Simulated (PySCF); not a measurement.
Run report: BNH₆, frequency calculation

System: BNH₆.
Method: RKS PBE0-D4/def2-SVP, density fitting (PySCF 2.14.0).

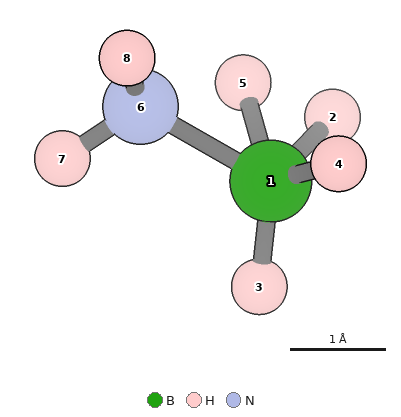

Figure 1. The input geometry (ball-and-stick view, seen at a tilt; atoms are numbered from 1 in the order of the input). Bond lengths as drawn: B–H 1.18 to 1.44 Å, B–N 1.58 Å and H–N 1.01 Å.

**Input file**
```python
import json, numpy as np
from pyscf import gto, scf, dft, mp, cc
EV, BOHR = 27.211386245988, 0.529177210903
mol = gto.M(atom="""
B -0.243300 -0.595200 -0.073500
H 0.893000 -0.987500 -0.862100
H -1.161300 -0.713400 -0.804200
H -0.208500 -1.309000 0.864600
H 0.909700 -0.008500 -0.523100
N 0.100100 0.912100 0.268200
H -0.534300 1.594000 -0.115500
H 0.244600 1.107600 1.245600
""", basis="def2-svp", charge=0, spin=0, max_memory=7225, verbose=0)
def mean_field(mol, dm=None):
    mf = dft.RKS(mol, xc="pbe0").density_fit()
    mf.conv_tol = 1e-9; mf.grids.level = 4
    mf.kernel(dm0=dm)
    if not mf.converged: mf = mf.newton().run(mf.mo_coeff, mf.mo_occ)
    assert mf.converged
    return mf
def d4(mol):
    from pyscf.dispersion.dftd4 import DFTD4Dispersion
    real = gto.M(atom=[(mol.atom_pure_symbol(i), mol.atom_coord(i)) for i in range(8)], unit='B', charge=mol.charge, spin=None, basis='def2-svp', verbose=0)
    r = DFTD4Dispersion(real, xc="pbe0", atm=True).get_dispersion(grad=True); return r["energy"], r["gradient"]
def energy_and_gradient(mol, dm=None):
    mf = mean_field(mol, dm); e, g = d4(mol)
    return mf, (mf.e_tot + e) * EV, (mf.nuc_grad_method().kernel()[:8] + g) * EV / BOHR
out = {}
from pyscf.hessian import thermo
mf = mean_field(mol); n = mol.natm; h = mf.Hessian().kernel(); x0 = mol.atom_coords()
for i in range(n):
    for a in range(3):
        g = []
        for s in (1, -1):
            x = x0.copy(); x[i, a] += s * 0.005; g.append(d4(mol.set_geom_(x, unit='B', inplace=False))[1])
        h[i, :, a, :] += (g[0] - g[1]) / 0.01
for i in range(n): h[i, i] -= h[i].sum(0)  # translational sum rule: the analytic Hessian lacks the grid's response
w = thermo.harmonic_analysis(mol, h, imaginary_freq=False)['freq_wavenumber']; r = w[w > 0] * 1.239842e-4; T = [298.15, 498.15, 698.15, 898.15]
print("Vibrations: " + " ".join(f"{a:.2f}" for a in w) + f" cm⁻¹, zero-point energy {r.sum() / 2:.6f} eV")
A = [r.sum() / 2 + 8.617333e-5 * t * np.log(1 - np.exp(-r / 8.617333e-5 / t)).sum() for t in T]
out.update(energy=(mf.e_tot + d4(mol)[0]) * EV, converged=True, hessian=(h.transpose(0, 2, 1, 3).reshape(3 * n, -1) * EV / BOHR**2).round(5).tolist(), temperatures=T, free_energy=A)
out['s2'] = mf.spin_square()[0]; out['nelec'] = mol.nelec
print(f"Total energy {out['energy']:.6f} eV, <S^2> {out['s2']:.4f}")
json.dump(out, open("out.json", "w"), default=float)
```

Run on 4 threads of Intel Xeon, 163 GiB of memory available, shared host.

Run as:
```bash
OMP_NUM_THREADS=4 python run.py
```

**Log**
```
Vibrations: -1354.20 190.92 545.07 665.48 880.59 974.22 1017.12 1055.82 1110.26 1189.04 1247.16 1539.62 1887.75 2151.92 2751.97 2849.68 3680.58 3777.83 cm⁻¹, zero-point energy 1.705715 eV
Total energy -2257.993540 eV, <S^2> 0.0000
```

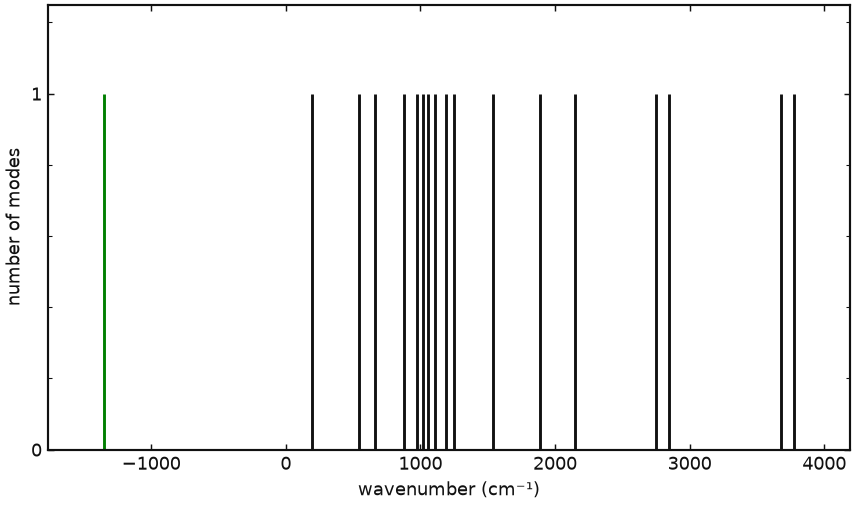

Figure 2. Harmonic vibrational wavenumbers from the force constants; neighbouring modes closer than 23 cm⁻¹ are counted in one stick, and imaginary ones are drawn at negative wavenumbers. 18 modes from 1354i to 3778 cm⁻¹, 1 imaginary beyond 8i (1354i cm⁻¹): a first-order saddle point, if the geometry is stationary.

**Key numbers**

| quantity | value |
| --- | --- |
| outcome | converged |
| total energy | −2257.9935 eV |
| wall time | 16 s (CPU time 58 s) |
| peak memory | 0.81 GiB |
